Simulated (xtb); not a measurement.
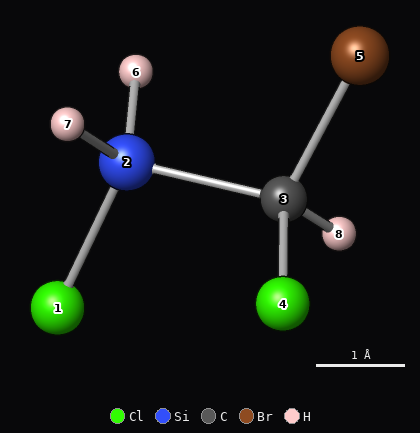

*The starting structure (ball-and-stick view, seen at a tilt; atoms are numbered from 1 in the order of the input).*

**Run report: CH$_{3}$BrCl$_{2}$Si, geometry relaxation (part 1 of 4)**

CH$_{3}$BrCl$_{2}$Si, computed with GFN1-xTB (xtb 6.7.1).

The geometry comes from this level: GFN2-xTB.

**The program's output**
```
* xtb version 6.7.1
   ID    Z sym.   atoms
    1   17 Cl     1, 4
    2   14 Si     2
    3    6 C      3
    4   35 Br     5
    5    1 H      6-8

           -------------------------------------------------
          |                Calculation Setup                |
           -------------------------------------------------

          program call               : xtb input.xyz --gfn 1 --ohess vtight
          coordinate file            : input.xyz
          omp threads                :                     1

           -------------------------------------------------
          |                 G F N 1 - x T B                 |
           -------------------------------------------------

      * Hamiltonian:
        H0-scaling (s, p, d)           1.850000    2.250000    2.000000
        zeta-weighting                 0.000000
      * Dispersion:
        s8                             2.400000
        a1                             0.630000
        a2                             5.000000
        s9                             0.000000
      * Repulsion:
        kExp                           1.500000
        rExp                           1.000000
      * Coulomb:
        alpha                          2.000000
        third order                    atomic
        anisotropic                    false
      * Halogen bond correction:
        rad-scale                      1.300000
        damping                        0.440000

          ...................................................
          :                      SETUP                      :
          :.................................................:
          :  # basis functions                  50          :
          :  # atomic orbitals                  46          :
          :  # shells                           20          :
          :  # electrons                        32          :
          :  # halogen bonds                     0          :
          :  max. iterations                   250          :
          :  Hamiltonian                  GFN1-xTB          :
          :  restarted?                      false          :
          :  GBSA solvation                  false          :
          :  PC potential                    false          :
          :  electronic temp.          300.0000000     K    :
          :  accuracy                    1.0000000          :
          :  -> integral cutoff          0.2500000E+02      :
          :  -> integral neglect         0.1000000E-07      :
          :  -> SCF convergence          0.1000000E-05 Eh   :
          :  -> wf. convergence          0.2000000E-04 e    :
          :  Broyden damping             0.4000000          :
          :  net charge                          0          :
          :  unpaired electrons                  0          :
          ...................................................

 iter      E             dE          RMSdq      gap      omega  full diag
   1    -18.0952854 -0.180953E+02  0.623E+00    4.62       0.0  T
   2    -18.1085552 -0.132698E-01  0.365E+00    4.51       1.0  T
   3    -18.1088074 -0.252155E-03  0.522E-01    4.48       1.0  T
   4    -18.1099682 -0.116082E-02  0.208E-01    4.49       1.0  T
   5    -18.1100694 -0.101273E-03  0.428E-02    4.49       1.0  T
   6    -18.1100899 -0.204651E-04  0.100E-02    4.49       3.5  T
   7    -18.1100902 -0.326730E-06  0.275E-03    4.49      12.8  T
   8    -18.1100902 -0.816975E-08  0.497E-04    4.49      71.1  T
   9    -18.1100902 -0.160266E-08  0.213E-04    4.49     166.3  T
  10    -18.1100902 -0.272582E-09  0.149E-05    4.49    2369.1  T
  11    -18.1100902 -0.426326E-12  0.145E-06    4.49   24391.2  T

   *** convergence criteria satisfied after 11 iterations ***

         #    Occupation            Energy/Eh            Energy/eV
      -------------------------------------------------------------
         1        2.0000           -0.9340367             -25.4164
       ...           ...                  ...                  ...
        10        2.0000           -0.4979644             -13.5503
        11        2.0000           -0.4868993             -13.2492
        12        2.0000           -0.4701434             -12.7933
        13        2.0000           -0.4559190             -12.4062
        14        2.0000           -0.4474361             -12.1754
        15        2.0000           -0.4361829             -11.8691
        16        2.0000           -0.4169801             -11.3466 (HOMO)
        17                         -0.2518337              -6.8527 (LUMO)
        18                         -0.2046913              -5.5699
        19                         -0.1839307              -5.0050
        20                         -0.1824338              -4.9643
        21                         -0.1316709              -3.5829
       ...                                ...                  ...
        46                          1.4421137              39.2419
      -------------------------------------------------------------
                  HL-Gap            0.1651464 Eh            4.4939 eV
             Fermi-level           -0.3344069 Eh           -9.0997 eV

 SCC (total)                   0 d,  0 h,  0 min,  0.010 sec
 SCC setup                      ...        0 min,  0.000 sec (  0.598%)
 Dispersion                     ...        0 min,  0.000 sec (  0.248%)
 classical contributions        ...        0 min,  0.000 sec (  0.046%)
 integral evaluation            ...        0 min,  0.002 sec ( 23.739%)
 iterations                     ...        0 min,  0.004 sec ( 37.482%)
 molecular gradient             ...        0 min,  0.004 sec ( 36.300%)
 printout                       ...        0 min,  0.000 sec (  1.484%)

         :::::::::::::::::::::::::::::::::::::::::::::::::::::
         ::                     SUMMARY                     ::
         :::::::::::::::::::::::::::::::::::::::::::::::::::::
         :: total energy             -18.040375488359 Eh    ::
         :: gradient norm              0.018523943298 Eh/a0 ::
         :: HOMO-LUMO gap              4.493862388508 eV    ::
         ::.................................................::
         :: SCC energy               -18.110090244186 Eh    ::
         :: -> electrostatic           0.004916793684 Eh    ::
         :: repulsion energy           0.073994049114 Eh    ::
         :: dispersion energy         -0.004279293287 Eh    ::
         :: halogen bond corr.         0.000000000000 Eh    ::
         :: add. restraining           0.000000000000 Eh    ::
         :: total charge               0.000000000000 e     ::
         :::::::::::::::::::::::::::::::::::::::::::::::::::::

      -----------------------------------------------------------
     |                   =====================                   |
     |                        A N C O P T                        |
     |                   =====================                   |
     |               Approximate Normal Coordinate               |
     |                Rational Function Optimizer                |
      -----------------------------------------------------------

          ...................................................
          :                      SETUP                      :
          :.................................................:
          :   optimization level         verytight          :
          :   max. optcycles                   200          :
          :   ANC micro-cycles                  20          :
          :   degrees of freedom                18          :
          :.................................................:
          :   RF solver                   davidson          :
          :   write xtbopt.log                true          :
          :   linear?                        false          :
          :   energy convergence         0.1000000E-06 Eh   :
          :   grad. convergence          0.2000000E-03 Eh/α :
          :   maximum RF displ.          1.0000000          :
          :   Hlow (freq-cutoff)         0.1000000E-01      :
          :   Hmax (freq-cutoff)         5.0000000          :
          :   S6 in model hess.         20.0000000          :
          ...................................................

generating ANC from exact Hessian ...
Using Lindh-Hessian (1995)
 Shifting diagonal of input Hessian by    8.0736675760437540E-003
 Lowest  eigenvalues of input Hessian
    0.000000    0.000000    0.000000    0.000000    0.000000    0.000000
    0.010000    0.012476    0.015536    0.016999    0.021386    0.024517
    0.027616    0.035319    0.037966    0.057751    0.089471    0.214915
 Highest eigenvalues
    0.345656    0.534830    0.610207    0.628498    0.900171    1.017756

........................................................................
.............................. CYCLE    1 ..............................
........................................................................

 iter      E             dE          RMSdq      gap      omega  full diag
   1    -18.1100902 -0.181101E+02  0.340E-07    4.49       0.0  T
   2    -18.1100902  0.000000E+00  0.138E-07    4.49  100000.0  T
   3    -18.1100902  0.000000E+00  0.732E-08    4.49  100000.0  T
     SCC iter.                  ...        0 min,  0.001 sec
     gradient                   ...        0 min,  0.003 sec
 * total energy  :   -18.0403755 Eh     change       -0.3907985E-13 Eh
   gradient norm :     0.0185240 Eh/α   predicted     0.0000000E+00 (-100.00%)
   displ. norm   :     0.3402453 α      lambda       -0.3323668E-02
   maximum displ.:     0.2155656 α      in ANC's #2, #9, #7, ...

........................................................................
.............................. CYCLE    2 ..............................
........................................................................

 iter      E             dE          RMSdq      gap      omega  full diag
   1    -18.1102781 -0.181103E+02  0.111E-01    4.39       0.0  T
   2    -18.1103840 -0.105880E-03  0.547E-02    4.38       1.0  T
   3    -18.1103913 -0.731617E-05  0.216E-02    4.38       1.6  T
   4    -18.1103923 -0.102059E-05  0.547E-03    4.38       6.5  T
   5    -18.1103924 -0.336639E-07  0.323E-03    4.38      10.9  T
   6    -18.1103924 -0.276278E-07  0.119E-03    4.38      29.8  T
   7    -18.1103924 -0.417771E-08  0.180E-04    4.38     196.0  T
   8    -18.1103924 -0.364189E-10  0.219E-05    4.38    1610.8  T
     SCC iter.                  ...        0 min,  0.002 sec
     gradient                   ...        0 min,  0.003 sec
 * total energy  :   -18.0419633 Eh     change       -0.1587807E-02 Eh
   gradient norm :     0.0102513 Eh/α   predicted    -0.1854220E-02 (  16.78%)
   displ. norm   :     0.2278251 α      lambda       -0.1253116E-02
   maximum displ.:     0.1501208 α      in ANC's #4, #2, #10, ...

........................................................................
.............................. CYCLE    3 ..............................
........................................................................

 iter      E             dE          RMSdq      gap      omega  full diag
   1    -18.1118801 -0.181119E+02  0.679E-02    4.41       0.0  T
   2    -18.1118997 -0.196645E-04  0.381E-02    4.40       1.0  T
   3    -18.1119019 -0.215879E-05  0.192E-02    4.40       1.8  T
   4    -18.1119027 -0.778704E-06  0.641E-03    4.40       5.5  T
   5    -18.1119028 -0.135358E-06  0.209E-03    4.40      16.9  T
   6    -18.1119028 -0.590882E-08  0.262E-04    4.40     135.1  T
   7    -18.1119028 -0.355264E-09  0.178E-05    4.40    1985.0  T
   8    -18.1119028 -0.122213E-11  0.150E-06    4.40   23496.6  T
     SCC iter.                  ...        0 min,  0.002 sec
     gradient                   ...        0 min,  0.003 sec
 * total energy  :   -18.0428513 Eh     change       -0.8879973E-03 Eh
   gradient norm :     0.0077275 Eh/α   predicted    -0.6590753E-03 ( -25.78%)
   displ. norm   :     0.2820206 α      lambda       -0.7797189E-03
   maximum displ.:     0.1923150 α      in ANC's #4, #2, #3, ...

........................................................................
.............................. CYCLE    4 ..............................
........................................................................

 iter      E             dE          RMSdq      gap      omega  full diag
   1    -18.1127169 -0.181127E+02  0.995E-02    4.38       0.0  T
   2    -18.1127822 -0.653191E-04  0.540E-02    4.36       1.0  T
   3    -18.1127986 -0.164118E-04  0.261E-02    4.37       1.4  T
   4    -18.1127999 -0.130756E-05  0.757E-03    4.37       4.7  T
   5    -18.1128001 -0.162757E-06  0.295E-03    4.37      12.0  T
   6    -18.1128001 -0.724642E-08  0.485E-04    4.37      72.9  T
   7    -18.1128001 -0.885031E-09  0.383E-05    4.37     923.3  T
   8    -18.1128001 -0.417444E-11  0.630E-06    4.37    5614.7  T
     SCC iter.                  ...        0 min,  0.002 sec
     gradient                   ...        0 min,  0.003 sec
 * total energy  :   -18.0431997 Eh     change       -0.3484128E-03 Eh
   gradient norm :     0.0097935 Eh/α   predicted    -0.4208686E-03 (  20.80%)
   displ. norm   :     0.0460777 α      lambda       -0.1935625E-03
   maximum displ.:     0.0351204 α      in ANC's #3, #10, #7, ...

........................................................................
.............................. CYCLE    5 ..............................
........................................................................

 iter      E             dE          RMSdq      gap      omega  full diag
   1    -18.1137270 -0.181137E+02  0.153E-02    4.41       0.0  T
   2    -18.1137276 -0.619118E-06  0.806E-03    4.41       4.4  T
   3    -18.1137277 -0.434653E-07  0.447E-03    4.41       7.9  T
   4    -18.1137277 -0.550532E-07  0.111E-03    4.41      31.8  T
   5    -18.1137277 -0.566727E-08  0.149E-04    4.41     236.8  T
   6    -18.1137277 -0.546798E-10  0.540E-05    4.41     654.7  T
     SCC iter.                  ...        0 min,  0.002 sec
     gradient                   ...        0 min,  0.003 sec
 * total energy  :   -18.0433100 Eh     change       -0.1102897E-03 Eh
   gradient norm :     0.0039935 Eh/α   predicted    -0.9698746E-04 ( -12.06%)
   displ. norm   :     0.0274983 α      lambda       -0.4363066E-04
   maximum displ.:     0.0140494 α      in ANC's #7, #1, #5, ...

........................................................................
.............................. CYCLE    6 ..............................
........................................................................

 iter      E             dE          RMSdq      gap      omega  full diag
   1    -18.1141813 -0.181142E+02  0.146E-02    4.41       0.0  T
   2    -18.1141820 -0.745606E-06  0.566E-03    4.41       6.2  T
   3    -18.1141822 -0.144564E-06  0.395E-03    4.41       9.0  T
   4    -18.1141822 -0.512871E-07  0.767E-04    4.41      46.1  T
   5    -18.1141822 -0.149030E-08  0.427E-04    4.41      82.8  T
   6    -18.1141822 -0.175934E-09  0.588E-05    4.41     601.0  T
   7    -18.1141822 -0.130242E-10  0.670E-06    4.41    5280.3  T
     SCC iter.                  ...        0 min,  0.002 sec
     gradient                   ...        0 min,  0.003 sec
 * total energy  :   -18.0433337 Eh     change       -0.2374554E-04 Eh
   gradient norm :     0.0006554 Eh/α   predicted    -0.2183145E-04 (  -8.06%)
   displ. norm   :     0.0382436 α      lambda       -0.6838800E-05
   maximum displ.:     0.0276091 α      in ANC's #4, #7, #1, ...

........................................................................
.............................. CYCLE    7 ..............................
........................................................................
```

The xtb run behind this (8 atoms in its input) took 0.48 s of wall time on one thread of Arm Neoverse V2. Command: `xtb input.xyz --gfn 1 --ohess vtight > input.out 2> xtb.err`. The host was shared with other jobs, which can slow a run.
